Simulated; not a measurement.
# Cs3B2H9: from a guess to a relaxed structure, part 2 of 4

Aim: relax a trial structure of Cs3B2H9 and see where it ends.

DFT PBE, scalar-relativistic, plane waves, PAW. The steps go on from the part before.

## (3) Coarse relaxation

Input file input.yaml:

```yaml
crystal:
  lattice:
    - [3.586275, 2.07053684, 9.037413]
    - [-3.586275, 2.07053684, 9.037413]
    - [0.0, -4.14107367, 9.037413]
  atoms:
    - { symbol: Cs, position: [0.0, 0.0, 0.0] }
    - { symbol: Cs, position: [0.77777778, 0.77777778, 0.77777778] }
    - { symbol: Cs, position: [0.22222222, 0.22222222, 0.22222222] }
    - { symbol: B, position: [0.38888889, 0.38888889, 0.38888889] }
    - { symbol: B, position: [0.61111111, 0.61111111, 0.61111111] }
    - { symbol: H, position: [0.5, 0.0, 0.5] }
    - { symbol: H, position: [0.5, 0.5, 0.0] }
    - { symbol: H, position: [0.0, 0.5, 0.5] }
    - { symbol: H, position: [0.27777778, 0.77777778, 0.27777778] }
    - { symbol: H, position: [0.27777778, 0.27777778, 0.77777778] }
    - { symbol: H, position: [0.77777778, 0.27777778, 0.27777778] }
    - { symbol: H, position: [0.72222222, 0.22222222, 0.72222222] }
    - { symbol: H, position: [0.72222222, 0.72222222, 0.22222222] }
    - { symbol: H, position: [0.22222222, 0.72222222, 0.72222222] }
basis:
  ecutwfc: 420
kpoints:
  mp_grid: { grid: [3, 3, 3] }
hamiltonian:
  xc: pbe
scf:
  occupations: { method: gaussian, width: 0.1 }
  lower_state_search: "off"
output:
  forces: true
  stress: true
  eigenvalues: true
relax:
  adjacent_minimum: "off"
  f_tol: 0.04
  max_steps: 70
  cell: { stress_tol: 0.4 }
```

Command:

```bash
> dft run input.yaml --threads 1 --pin off --max-ram 2560MiB --backend cpu --events-out ev --progress --plain --runs-dir out
```

The program printed:

```text
Warning: RAYON_NUM_THREADS=1 ignored (pool sized by the plan → 1); use --threads N
Engine: dft, x86_64-unknown-linux-gnu
Pseudopotentials: kind: paw
Pseudopotential: Cs, paw, valence charge 9, recommended cutoff 420 eV (normal), Cs.paw
Pseudopotential: B, paw, valence charge 3, recommended cutoff 420 eV (normal), B.paw
Pseudopotential: H, paw, valence charge 1, recommended cutoff 420 eV (normal), H.paw
Functional definition: PBE
  parameter kappa = 0.804
  parameter beta = 0.06672455060314922
  exchange = pbe_x(kappa = kappa, mu = beta*pi^2/3)
  correlation = pbe_c(beta = beta)
Crystal: 14 atoms, lattice volume = 402.645 Å³
Basis set: ecut = 420 eV, 7861 PW (Γ), exchange–correlation on 144×144×144 points (8 copies of the dense FFT grid, shifted against one another)
Bands: 35, of which v1, the nominal top of the filled ones, is band 21 counted from 1 (20 counted from 0)
Symmetry: 12 space group operations
Space group: R-3m (ITA 166), of the structure as read, at distance tolerance 7.4e-5 Å
k-points: 6 of 27
Non-local potential: Cs, projectors of the file, l = 0: 3, l = 1: 2, l = 2: 2, l = 3: 2
Non-local potential: B, projectors of the file, l = 0: 2, l = 1: 2, l = 2: 1
Non-local potential: H, projectors of the file, l = 0: 2, l = 1: 1
PAW form: soft (Blöchl's): semilocal exchange-correlation on the pseudo side does not see the compensation charge
PAW one-centre angular grid: Cs, 194 points (default); XC on 64 Gauss nodes
PAW one-centre angular grid: B, 110 points (default); XC on 64 Gauss nodes
PAW one-centre angular grid: H, 110 points (default); XC on 64 Gauss nodes
Initial density: superposition of atomic densities (neutral atoms: chi_scale 0, normalization atom), corrected by the library's trained network
Initial wavefunctions: pseudopotential atomic-orbital guess
Functional: x = pbe(κ = 0.804, μ = 0.2195149727645171), c = pbe(β = 0.06672455060314922)
SCF iter   1: F=—  HF=-17447.434476 eV  |F-HF|=—  |Δ(HF+E_count)|=         —  Δρ=5.65e-3  dr2=3.17e-1  ethr=1.77e-3  ⟨swp⟩=10.5  Hψ=1208  notcnv=0  defer=15
preconditioner: auto → Kerker (q_TF=auto, 1.872 Å⁻¹)  [metal: Δε(μ)=0.039 eV  Ē_g=8.178 eV  σ=0.100 eV  W_gap=0.22  n_scr=34 (ndim 8)  ℏωp=11.1 eV  f_vac=0.009  D(μ)=11.34/eV (n_scr^D=90)]
SCF iter   2: F=—  HF=-17447.411583 eV  |F-HF|=—  |Δ(HF+E_count)|=   2.29e-2  Δρ=2.77e-3  dr2=7.77e-2  ethr=7.55e-4  ⟨swp⟩=1.0  Hψ=258  notcnv=0  defer=18
SCF iter   3: F=—  HF=-17447.408846 eV  |F-HF|=—  |Δ(HF+E_count)|=   2.74e-3  Δρ=4.13e-4  dr2=1.51e-3  ethr=1.85e-4  ⟨swp⟩=1.2  Hψ=175  notcnv=0  defer=18
SCF iter   4: F=—  HF=-17447.409853 eV  |F-HF|=—  |Δ(HF+E_count)|=   1.01e-3  Δρ=1.29e-4  dr2=1.61e-4  ethr=3.61e-6  ⟨swp⟩=2.0  Hψ=303  notcnv=0  defer=18
SCF iter   5: F=—  HF=-17447.409960 eV  |F-HF|=—  |Δ(HF+E_count)|=   1.07e-4  Δρ=3.79e-5  dr2=1.68e-5  ethr=3.82e-7  ⟨swp⟩=2.8  Hψ=296  notcnv=0  defer=18
SCF iter   6: F=—  HF=-17447.409987 eV  |F-HF|=—  |Δ(HF+E_count)|=   2.70e-5  Δρ=1.47e-5  dr2=2.20e-6  ethr=4.00e-8  ⟨swp⟩=2.0  Hψ=285  notcnv=0  defer=18
SCF iter   7: F=—  HF=-17447.409989 eV  |F-HF|=—  |Δ(HF+E_count)|=   1.51e-6  Δρ=4.00e-6  dr2=3.37e-7  ethr=5.23e-9  ⟨swp⟩=2.0  Hψ=284  notcnv=0  defer=18
SCF iter   8: F=-17447.409989 eV  HF=-17447.409989 eV  |F-HF|=2.35e-8  |Δ(HF+E_count)|=   5.25e-8  Δρ=1.73e-6  dr2=7.04e-8  ethr=2.38e-10  ⟨swp⟩=15.3  Hψ=1221  notcnv=0
SCF 1 converged in 8 iterations: F = -17447.409989 eV  dr2 = 7.04e-8
relax step   1: F+E_penalty+E_count = -17447.40998879 eV  Δ(F+E_penalty+E_count) = +0.000e0 eV  max|allowed force component| = 6.390e-1 eV/Å  Δτ_max = 0.0000 Å  P = -5.211 GPa  Ω = 402.645 Å³  (8 SCF iters, dr2 threshold 1.00e-7 eV, accepted)
Crystal: 14 atoms, lattice volume = 347.190 Å³
Basis set: ecut = 420 eV, 6833 PW (Γ), exchange–correlation on 144×144×144 points (8 copies of the dense FFT grid, shifted against one another)
Initial density: handed on by an earlier stage of this run
Initial wavefunctions: those handed on with the density
iter 1 solved again at ethr=6.61e-4 eV; its pass at ethr=3.10e-3 eV (dr2=2.78e-1 eV) is discarded
SCF iter   1: F=—  HF=-17450.406583 eV  |F-HF|=—  |Δ(HF+E_count)|=         —  Δρ=6.40e-3  dr2=2.77e-1  ethr=6.61e-4  ⟨swp⟩=2.5  Hψ=1215  notcnv=0
preconditioner: auto → Kerker (q_TF=auto, 1.919 Å⁻¹)  [metal: Δε(μ)=0.077 eV  Ē_g=8.582 eV  σ=0.100 eV  W_gap=0.39  n_scr=34 (ndim 8)  ℏωp=12.0 eV  f_vac=0.001  D(μ)=7.94/eV (n_scr^D=52)]
SCF iter   2: F=—  HF=-17450.376801 eV  |F-HF|=—  |Δ(HF+E_count)|=   2.98e-2  Δρ=3.34e-3  dr2=7.23e-2  ethr=6.60e-4  ⟨swp⟩=1.0  Hψ=210  notcnv=0
SCF iter   3: F=—  HF=-17450.367062 eV  |F-HF|=—  |Δ(HF+E_count)|=   9.74e-3  Δρ=6.72e-4  dr2=6.68e-3  ethr=1.72e-4  ⟨swp⟩=1.2  Hψ=211  notcnv=0
SCF iter   4: F=—  HF=-17450.367149 eV  |F-HF|=—  |Δ(HF+E_count)|=   8.68e-5  Δρ=2.11e-4  dr2=8.47e-4  ethr=1.59e-5  ⟨swp⟩=2.0  Hψ=239  notcnv=0
SCF iter   5: F=—  HF=-17450.367251 eV  |F-HF|=—  |Δ(HF+E_count)|=   1.02e-4  Δρ=8.58e-5  dr2=1.48e-4  ethr=2.02e-6  ⟨swp⟩=2.5  Hψ=293  notcnv=0
SCF iter   6: F=—  HF=-17450.367243 eV  |F-HF|=—  |Δ(HF+E_count)|=   8.12e-6  Δρ=3.68e-5  dr2=2.26e-5  ethr=3.51e-7  ⟨swp⟩=2.8  Hψ=337  notcnv=0
SCF iter   7: F=—  HF=-17450.367242 eV  |F-HF|=—  |Δ(HF+E_count)|=   9.52e-7  Δρ=1.37e-5  dr2=2.89e-6  ethr=5.37e-8  ⟨swp⟩=2.8  Hψ=325  notcnv=0
SCF iter   8: F=-17450.367243 eV  HF=-17450.367243 eV  |F-HF|=3.98e-8  |Δ(HF+E_count)|=   3.34e-7  Δρ=4.17e-6  dr2=1.73e-7  ethr=3.33e-9  ⟨swp⟩=10.0  Hψ=1192  notcnv=0
SCF 2 converged in 8 iterations: F = -17450.367243 eV  dr2 = 1.73e-7
relax step   2: F+E_penalty+E_count = -17450.36724273 eV  Δ(F+E_penalty+E_count) = -2.957e0 eV  max|allowed force component| = 1.171e0 eV/Å  Δτ_max = 0.1556 Å  P = -6.702 GPa  Ω = 347.190 Å³  energy of the carried Pulay correction = +1.488e-2 eV  (8 SCF iters, dr2 threshold 1.40e-6 eV, accepted)
Crystal: 14 atoms, lattice volume = 296.634 Å³
Basis set: ecut = 420 eV, 5793 PW (Γ), exchange–correlation on 144×144×144 points (8 copies of the dense FFT grid, shifted against one another)
iter 1 solved again at ethr=7.26e-4 eV; its pass at ethr=3.10e-3 eV (dr2=3.05e-1 eV) is discarded
SCF iter   1: F=—  HF=-17454.954862 eV  |F-HF|=—  |Δ(HF+E_count)|=         —  Δρ=7.11e-3  dr2=3.05e-1  ethr=7.26e-4  ⟨swp⟩=3.3  Hψ=1160  notcnv=0
preconditioner: auto → Resta (q_TF=auto, 1.970 Å⁻¹)  ε∞=3.0  [insulator: Δε(μ)=0.390 eV  Ē_g=9.155 eV  σ=0.100 eV  W_gap=0.54  n_scr=34 (ndim 8)  ℏωp=12.9 eV  f_vac=0.000  D(μ)=3.11/eV (n_scr^D=14)  ε∞_Penn≈3.0]
SCF iter   2: F=—  HF=-17454.899533 eV  |F-HF|=—  |Δ(HF+E_count)|=   5.53e-2  Δρ=3.93e-3  dr2=7.07e-2  ethr=7.26e-4  ⟨swp⟩=1.0  Hψ=210  notcnv=0
SCF iter   3: F=—  HF=-17454.885428 eV  |F-HF|=—  |Δ(HF+E_count)|=   1.41e-2  Δρ=6.05e-4  dr2=2.03e-3  ethr=1.68e-4  ⟨swp⟩=2.0  Hψ=329  notcnv=0
SCF iter   4: F=—  HF=-17454.886130 eV  |F-HF|=—  |Δ(HF+E_count)|=   7.03e-4  Δρ=1.62e-4  dr2=9.44e-5  ethr=4.84e-6  ⟨swp⟩=2.0  Hψ=331  notcnv=0
SCF iter   5: F=—  HF=-17454.886295 eV  |F-HF|=—  |Δ(HF+E_count)|=   1.65e-4  Δρ=2.70e-5  dr2=5.34e-6  ethr=2.25e-7  ⟨swp⟩=2.0  Hψ=275  notcnv=0
SCF iter   6: F=-17454.886302 eV  HF=-17454.886302 eV  |F-HF|=2.21e-7  |Δ(HF+E_count)|=   7.06e-6  Δρ=5.48e-6  dr2=1.10e-7  ethr=3.33e-9  ⟨swp⟩=12.0  Hψ=1319  notcnv=0
SCF 3 converged in 6 iterations: F = -17454.886302 eV  dr2 = 1.10e-7
relax step   3: F+E_penalty+E_count = -17454.88630239 eV  Δ(F+E_penalty+E_count) = -4.519e0 eV  max|allowed force component| = 2.572e0 eV/Å  Δτ_max = 0.1861 Å  P = -8.338 GPa  Ω = 296.634 Å³  energy of the carried Pulay correction = +3.052e-2 eV  (6 SCF iters, dr2 threshold 1.40e-6 eV, accepted)
[... from here on, the SCF cycles and remarks between the steps are left out ...]
relax step   4: F+E_penalty+E_count = -17459.74013179 eV  Δ(F+E_penalty+E_count) = -4.854e0 eV  max|allowed force component| = 3.180e0 eV/Å  Δτ_max = 0.1950 Å  P = -8.552 GPa  Ω = 267.176 Å³  energy of the carried Pulay correction = +4.072e-2 eV  (6 SCF iters, dr2 threshold 1.40e-6 eV, accepted)
relax step   5: F+E_penalty+E_count = -17463.92313478 eV  Δ(F+E_penalty+E_count) = -4.183e0 eV  max|allowed force component| = 2.366e0 eV/Å  Δτ_max = 0.1974 Å  P = -6.540 GPa  Ω = 247.230 Å³  energy of the carried Pulay correction = +4.814e-2 eV  (6 SCF iters, dr2 threshold 1.40e-6 eV, accepted)
relax step   6: F+E_penalty+E_count = -17465.85873140 eV  Δ(F+E_penalty+E_count) = -1.936e0 eV  max|allowed force component| = 7.333e-1 eV/Å  Δτ_max = 0.1981 Å  P = -0.017 GPa  Ω = 231.636 Å³  energy of the carried Pulay correction = +5.427e-2 eV  (6 SCF iters, dr2 threshold 1.40e-6 eV, accepted)
relax step   7: F+E_penalty+E_count = -17466.16723565 eV  Δ(F+E_penalty+E_count) = -3.085e-1 eV  max|allowed force component| = 2.076e-1 eV/Å  Δτ_max = 0.1949 Å  P = -0.849 GPa  Ω = 227.014 Å³  energy of the carried Pulay correction = +5.614e-2 eV  (5 SCF iters, dr2 threshold 1.40e-6 eV, accepted)
relax step   8: F+E_penalty+E_count = -17466.19383645 eV  Δ(F+E_penalty+E_count) = -2.660e-2 eV  max|allowed force component| = 2.378e-1 eV/Å  Δτ_max = 0.1693 Å  P = +0.419 GPa  Ω = 228.200 Å³  energy of the carried Pulay correction = +5.565e-2 eV  (6 SCF iters, dr2 threshold 1.40e-6 eV, accepted)
relax step   9: F+E_penalty+E_count = -17466.21813155 eV  Δ(F+E_penalty+E_count) = -2.430e-2 eV  max|allowed force component| = 5.418e-2 eV/Å  Δτ_max = 0.0545 Å  P = -0.057 GPa  Ω = 229.293 Å³  energy of the carried Pulay correction = +5.521e-2 eV  (5 SCF iters, dr2 threshold 1.40e-6 eV, accepted)
relax step  10: F+E_penalty+E_count = -17466.21918309 eV  Δ(F+E_penalty+E_count) = -1.052e-3 eV  max|allowed force component| = 2.147e-2 eV/Å  Δτ_max = 0.0123 Å  P = -0.114 GPa  Ω = 230.064 Å³  energy of the carried Pulay correction = +5.490e-2 eV  (5 SCF iters, dr2 threshold 1.83e-7 eV, accepted)
relax step  11: F+E_penalty+E_count = -17466.22649511 eV  Δ(F+E_penalty+E_count) = -7.312e-3 eV  max|allowed force component| = 2.634e-2 eV/Å  Δτ_max = 0.0522 Å  P = -0.132 GPa  Ω = 232.804 Å³  energy of the carried Pulay correction = +5.380e-2 eV  (7 SCF iters, accepted)
relax step  12: F+E_penalty+E_count = -17466.23383970 eV  Δ(F+E_penalty+E_count) = -7.345e-3 eV  max|allowed force component| = 2.025e-2 eV/Å  Δτ_max = 0.1303 Å  P = +0.037 GPa  Ω = 239.163 Å³  energy of the carried Pulay correction = +5.127e-2 eV  (8 SCF iters, accepted)
Basis set: ecut = 420 eV, 4671 PW (Γ), exchange–correlation on 120×120×120 points (8 copies of the dense FFT grid, shifted against one another)
Initial wavefunctions: pseudopotential atomic-orbital guess (no wavefunctions were taken with the density)
iter 1 solved again at ethr=6.69e-7 eV; its pass at ethr=3.10e-3 eV (dr2=2.81e-4 eV) is discarded
SCF iter   1: F=—  HF=-17466.213442 eV  |F-HF|=—  |Δ(HF+E_count)|=         —  Δρ=4.92e-4  dr2=5.10e-5  ethr=6.69e-7  ⟨swp⟩=3.2  Hψ=1881  notcnv=0
preconditioner: auto → Resta (q_TF=auto, 2.042 Å⁻¹)  ε∞=2.8  [insulator: Δε(μ)=0.567 eV  Ē_g=10.771 eV  σ=0.100 eV  W_gap=1.00  n_scr=28 (ndim 8)  ℏωp=14.4 eV  f_vac=0.141  D(μ)=0.00/eV (n_scr^D=0)  ε∞_Penn≈2.8]
SCF iter   2: F=—  HF=-17466.213784 eV  |F-HF|=—  |Δ(HF+E_count)|=   3.42e-4  Δρ=2.52e-4  dr2=1.29e-5  ethr=1.22e-7  ⟨swp⟩=2.3  Hψ=272  notcnv=0
SCF iter   3: F=—  HF=-17466.213908 eV  |F-HF|=—  |Δ(HF+E_count)|=   1.24e-4  Δρ=6.02e-6  dr2=2.33e-8  ethr=3.06e-8  ⟨swp⟩=2.0  Hψ=318  notcnv=0
SCF iter   4: F=—  HF=-17466.213968 eV  |F-HF|=—  |Δ(HF+E_count)|=   5.95e-5  Δρ=1.07e-6  dr2=1.88e-9  ethr=2.13e-11  ⟨swp⟩=8.5  Hψ=906  notcnv=0
SCF iter   5: F=-17466.213968 eV  HF=-17466.213968 eV  |F-HF|=2.18e-11  |Δ(HF+E_count)|=   2.30e-9  Δρ=2.25e-7  dr2=2.03e-10  ethr=4.47e-12  ⟨swp⟩=2.0  Hψ=671  notcnv=0
SCF 13 converged in 5 iterations: F = -17466.213968 eV  dr2 = 2.03e-10
relax step  13: F+E_penalty+E_count = -17466.21396751 eV  Δ(F+E_penalty+E_count) = +1.987e-2 eV  max|allowed force component| = 1.884e-2 eV/Å  Δτ_max = 0.0000 Å  P = -0.018 GPa  Ω = 239.163 Å³  stress off target by 5.20e-2 GPa  SCF on the basis re-selected at this cell (its energy is not comparable with the rows above)  (5 SCF iters)
basis re-selected at this cell: Δ(F+E_penalty+E_count) = +1.987e-2 eV, ΔP = -0.055 GPa vs the last step (what re-selecting the basis moved, of the pressure what is left beyond the Pulay correction that the steps carried, after the strain that the cell walked since its last selection, with what the two solves' SCF thresholds leave and, on support functions, any second-order correction that the steps lacked; it is no measure of the basis error at this ecutwfc). The dense FFT grid was sized anew with the basis: this SCF ran on 60×60×60 points, the steps before it on 72×72×72, so part of this shift can come from that change (see relax.cell in the input reference). This SCF's stress stands 5.20e-2 GPa from its target on what of the cell is left free (relax.cell.stress_tol is 4.00e-1 GPa) and its largest allowed force component is 1.88e-2 eV/Å (relax.f_tol is 4.00e-2 eV/Å): within both
SCF converged after 5 iterations
Free energy (F): -17466.213968 eV
Harris-Foulkes:  -17466.213968 eV  (|F-HF|=2.18e-11)
Internal energy: -17466.213963 eV  (E = F + TS)
E sigma→0 (E₀):  -17466.213965 eV
Entropy (-TS):   -0.000005 eV (-0.000 meV/atom)
Fermi energy:    3.560442 eV
--- Per-component energies (eV) ---
  E_band       = -207.520703
  E_kinetic    = 644.697892
  E_local      = -1236.484162  (includes V_loc(G=0)·N_el)
  E_nonlocal   = 127.320919
  E_hartree    = 445.042782
  E_xc         = -668.036589
  E_vxc        = -560.069901  (∫ρ·V_xc dr)
  E_paw        = -15361.783380  (= ΣΔE_a)
  E_vpaw       = -73.059733  (= ΣTr[D̂ρ^β])
  E_aug_tail   = -0.011303  (compensation charges beyond the density's cutoff)
  E_ewald      = -1416.960123
  E_smearing   = -0.000005  (= −TS)
  E_closure    = -0.000000  (closes the sum)
  Σ components = -17466.213968   (vs F -17466.213968, Δ=0.00e0)
--- Forces (eV/Å), atoms counted from 1 ---
  atom   1  Cs    -0.00000000     0.00000000    -0.00000000
  atom   2  Cs    -0.00000000    -0.00000000    -0.00157431
  atom   3  Cs     0.00000000     0.00000000     0.00157431
  atom   4  B      0.00000000     0.00000000     0.01883717
  atom   5  B      0.00000000    -0.00000000    -0.01883717
  atom   6  H      0.00000000     0.00000000    -0.00000000
  atom   7  H      0.00000000    -0.00000000     0.00000000
  atom   8  H     -0.00000000     0.00000000    -0.00000000
  atom   9  H      0.01297039    -0.00748846    -0.00056689
  atom  10  H      0.00000000     0.01497692    -0.00056689
  atom  11  H     -0.01297039    -0.00748846    -0.00056689
  atom  12  H     -0.01297039     0.00748846     0.00056689
  atom  13  H      0.00000000    -0.01497692     0.00056689
  atom  14  H      0.01297039     0.00748846     0.00056689
  max |Σ_I F_I| component: 8.67e-19 eV/Å
--- Stress (GPa, compression-positive) ---
       -0.052019      -0.000000       0.000000
       -0.000000      -0.052019       0.000000
        0.000000       0.000000       0.050213
  P = ⅓ Tr σ = -0.0179 GPa (-0.179 kbar)
--- Band table (eV; the first three rows and the last of 6) ---
  k-point 0: bands = ["-18.1578", "-18.1169", "-17.6921", "-5.5334", "-5.4895", "-5.1578", "-5.1578", "-5.1545", "-5.1545", "-4.8640", "-4.7714", "-4.5299", "-4.5299", "-4.2031", "-0.9330", "-0.9330", "-0.4619", "-0.4619", "1.0703", "3.0780", "3.0780", "4.3858", "4.9758", "7.2166", "7.2804", "8.3090", "8.3090", "8.3380", "8.3380", "8.6745", "8.8708", "8.8708", "9.8965", "10.0491", "10.0491"]
  k-point 1: bands = ["-18.1354", "-18.1182", "-17.7062", "-6.0876", "-5.8023", "-5.4021", "-5.3745", "-5.1541", "-5.0664", "-4.7026", "-4.4464", "-4.3904", "-4.1999", "-3.8966", "-0.7464", "-0.6082", "-0.5494", "-0.3502", "1.5137", "2.2898", "3.2670", "5.2860", "5.8412", "6.4076", "7.2876", "7.4293", "7.6044", "7.9179", "8.2765", "8.3211", "8.7796", "8.8199", "9.7150", "9.8730", "9.9297"]
  k-point 2: bands = ["-18.1340", "-18.1195", "-17.7062", "-6.0878", "-5.8354", "-5.4359", "-5.3582", "-5.1076", "-4.9997", "-4.7243", "-4.4752", "-4.4010", "-4.1912", "-3.8998", "-0.7154", "-0.6095", "-0.5822", "-0.3471", "1.4907", "2.2443", "3.1976", "5.2510", "5.9838", "6.8364", "6.9873", "7.6737", "7.7459", "7.7940", "8.2929", "8.5135", "8.9658", "9.2009", "9.2754", "9.4409", "9.8216"]
  k-point 5: bands = ["-18.1300", "-18.1236", "-17.7062", "-6.0864", "-5.8434", "-5.4246", "-5.3101", "-5.1232", "-5.0719", "-4.7169", "-4.4456", "-4.3980", "-4.1976", "-3.8948", "-0.7134", "-0.6150", "-0.5777", "-0.3380", "1.5099", "2.1612", "3.2197", "5.0928", "6.4050", "6.5948", "7.0762", "7.6545", "7.8055", "7.8574", "7.8927", "8.5406", "8.7504", "9.0269", "9.7269", "9.7586", "10.0033"]
--- Relaxed structure (12 steps of the walk, 12 accepted, 1 SCFs on fresh bases) ---
  F+E_penalty+E_count = -17466.21396751 eV   max|allowed force component| = 1.884e-2 eV/Å   (the final SCF, on the basis selected at the relaxed cell)
  cell:  # Å, volume = 239.1630 Å³
    - [2.9328821223856893, 1.6933002843410132, 8.026277691838878]
    - [-2.9328821223856893, 1.6933002843410132, 8.026277691838878]
    - [-1.4950979138951342e-33, -3.386600564241442, 8.026277692775707]
  atoms:
    - { symbol: Cs, position: [5.667756120733795e-19, 3.1237566181063277e-20, -1.1447254049656179e-18] }
    - { symbol: Cs, position: [0.7559804909423494, 0.7559804909423494, 0.7559804909423493] }
    - { symbol: Cs, position: [0.24401950905765044, 0.24401950905765044, 0.24401950905765044] }
    - { symbol: B, position: [0.398086504194709, 0.398086504194709, 0.398086504194709] }
    - { symbol: B, position: [0.6019134958052911, 0.6019134958052911, 0.601913495805291] }
    - { symbol: H, position: [0.5, -5.551115123125783e-17, 0.5] }
    - { symbol: H, position: [0.5, 0.5, -5.551115123125783e-17] }
    - { symbol: H, position: [-5.551115123125783e-17, 0.5, 0.5] }
    - { symbol: H, position: [0.29781366526742314, 0.6434427253765999, 0.2978136652674231] }
    - { symbol: H, position: [0.29781366526742303, 0.29781366526742303, 0.6434427253765996] }
    - { symbol: H, position: [0.6434427253765999, 0.29781366526742314, 0.2978136652674231] }
    - { symbol: H, position: [0.7021863347325769, 0.3565572746234001, 0.7021863347325769] }
    - { symbol: H, position: [0.7021863347325771, 0.7021863347325771, 0.35655727462340026] }
    - { symbol: H, position: [0.3565572746234, 0.7021863347325767, 0.7021863347325767] }
```

It took 1.9 min on 1 thread of Intel Xeon at 2.70GHz, shared host; peak memory 0.74 GiB.

Relaxation path:

```
step  E - E(step 1) (eV/cell)  largest force component (eV/Å)  pressure (GPa)  volume (Å³)
   1                   0.0000                          0.6390           -5.21       402.64
   2                  -2.9573                          1.1707           -6.70       347.19
   3                  -7.4763                          2.5718           -8.34       296.63
   4                 -12.3301                          3.1795           -8.55       267.18
   5                 -16.5131                          2.3662           -6.54       247.23
   6                 -18.4487                          0.7333           -0.02       231.64
   7                 -18.7572                          0.2076           -0.85       227.01
   8                 -18.7838                          0.2378            0.42       228.20
   9                 -18.8081                          0.0542           -0.06       229.29
  10                 -18.8092                          0.0215           -0.11       230.06
  11                 -18.8165                          0.0263           -0.13       232.80
  12                 -18.8239                          0.0203            0.04       239.16
  13                 -18.8040                          0.0188           -0.02       239.16
```

Step 1 is the start. Step 13 repeats the geometry before it on a plane-wave basis chosen anew for that cell, so its energy need not be comparable with the rows above.

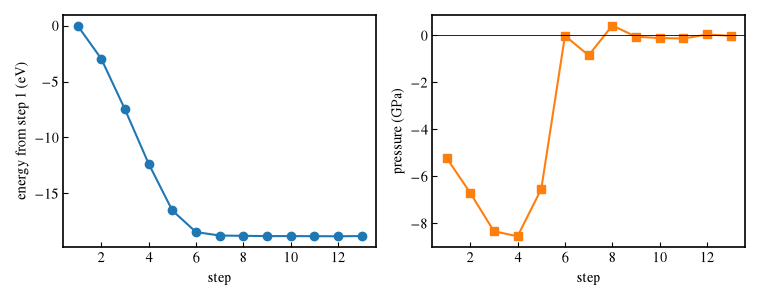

Energy and pressure along the relaxation.

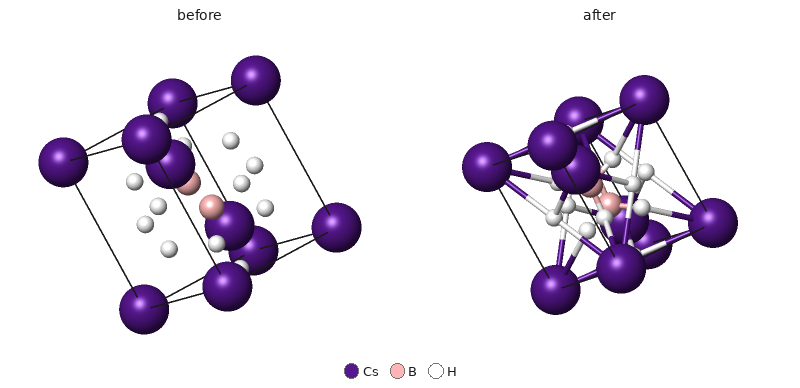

The structure before (left) and after (right) the relaxation, drawn at the same scale.

|  | before | after | change |
| --- | --- | --- | --- |
| a (Å) | 9.941 | 8.711 | -12.4 % |
| b (Å) | 9.941 | 8.711 | -12.4 % |
| c (Å) | 9.941 | 8.711 | -12.4 % |
| α (°) | 42.29 | 39.35 | -7.0 % |
| β (°) | 42.29 | 39.35 | -7.0 % |
| γ (°) | 42.29 | 39.35 | -7.0 % |
| volume (Å³/atom) | 28.76 | 17.08 | -40.6 % |
| shortest distance (Å) | 2.560 | 1.225 | -52.2 % |
| space group (0.01 Å) | R-3m | R-3m | same |

Forces and stress were held to the start's 12 operations: a distortion of lower symmetry was not tested.

(Part 2 of 4 ends here.)
